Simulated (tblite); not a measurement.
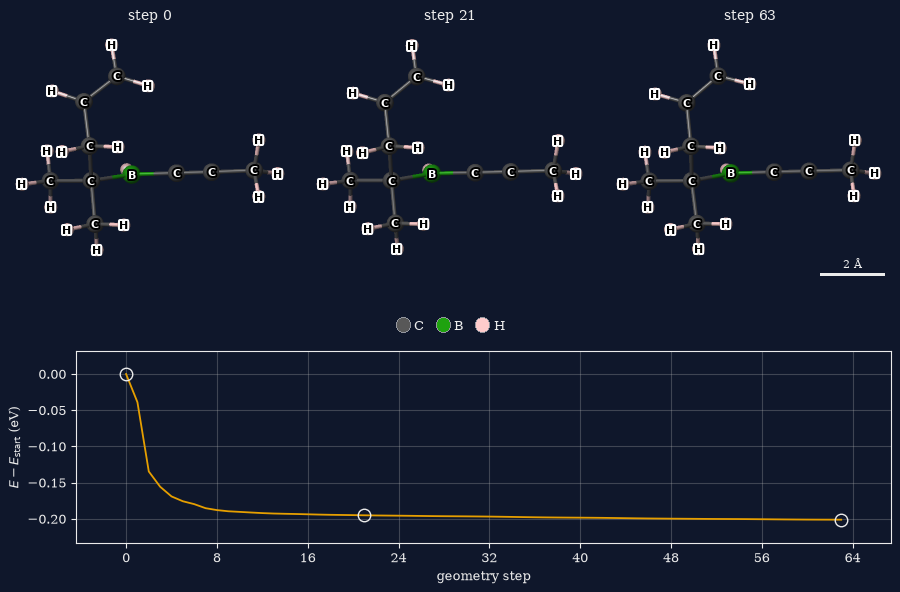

Frames of a relaxation of C$_{9}$H$_{15}$B, marked on the history of the run. Style: ball-and-stick. Shown face on.

Level of theory: GFN2-xTB geometry optimisation, gas phase in tblite 0.8.0. 

Question: What happens along the run?

Answer: After 63 geometry steps the energy has fallen by 0.201 eV. The largest move after the best rigid fit is that of an H atom, 0.17 Å. Largest moves by element: H 0.17 Å, C 0.12 Å, B 0.06 Å. Among the contacts that change: B–C 1.543 → 1.495 Å, C–H 1.120 → 1.088 Å, C–C 1.527 → 1.495 Å, C–C 1.456 → 1.444 Å. Bond angles that change, for instance: C–C–H 118.9° → 122.1°, C–C–C 121.2° → 124.3°, H–C–H 119.2° → 116.3°. From step 0 to 21: an H atom moves most (0.07 Å), energy −0.195 eV. From step 21 to 63: an H atom moves most (0.14 Å), energy −0.006 eV.

| step | E − E(0), eV |
| --- | --- |
| 0 | 0.0000 |
| 1 | -0.0389 |
| 2 | -0.1345 |
| 3 | -0.1555 |
| 4 | -0.1689 |
| 5 | -0.1756 |
| 6 | -0.1796 |
| 7 | -0.1851 |
| 8 | -0.1878 |
| 9 | -0.1894 |
| 10 | -0.1902 |
| 13 | -0.1925 |
| 16 | -0.1936 |
| 18 | -0.1943 |
| 21 | -0.1950 |
| 24 | -0.1955 |
| 27 | -0.1961 |
| 30 | -0.1964 |
| 32 | -0.1967 |
| 35 | -0.1975 |
| 38 | -0.1980 |
| 41 | -0.1984 |
| 43 | -0.1987 |
| 46 | -0.1993 |
| 49 | -0.1997 |
| 52 | -0.2000 |
| 55 | -0.2003 |
| 57 | -0.2005 |
| 60 | -0.2009 |
| 63 | -0.2010 |

Run time: the GFN2-xTB geometry optimisation behind this (25 atoms in its input) took 1 s on one thread of Arm Neoverse N1, with a peak memory of 0.18 GiB. The host was shared with other jobs, which can slow a run.
